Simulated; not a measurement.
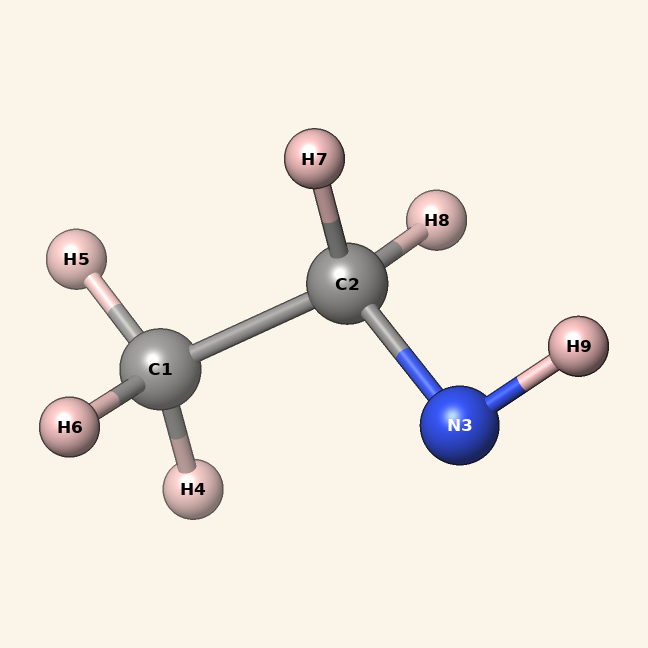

(Drawn from a calculation with the program.)

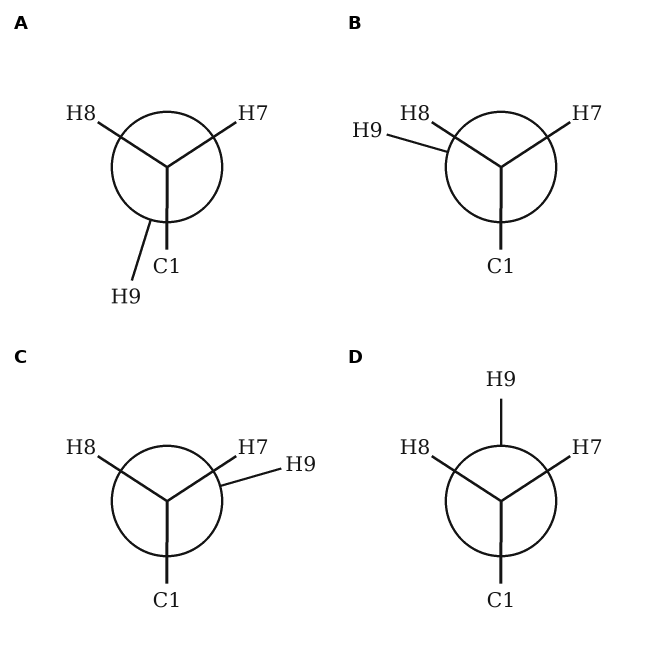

Atoms fade into the background with distance from the viewer. Bonds that would overlap in a projection are set slightly apart. Charge 0, doublet. Geometry: moved along internal coordinates away from the minimum.

Q: Which Newman projection shows the view along C2–N3, with C2 in front?

A: D. The torsion angle C1–C2–N3–H9 is 180°, antiperiplanar (anti).

Time and hardware: the run behind this (9 atoms in its input) took 1.1 s of wall time on 4 threads (processor not recorded). The program was a development build.
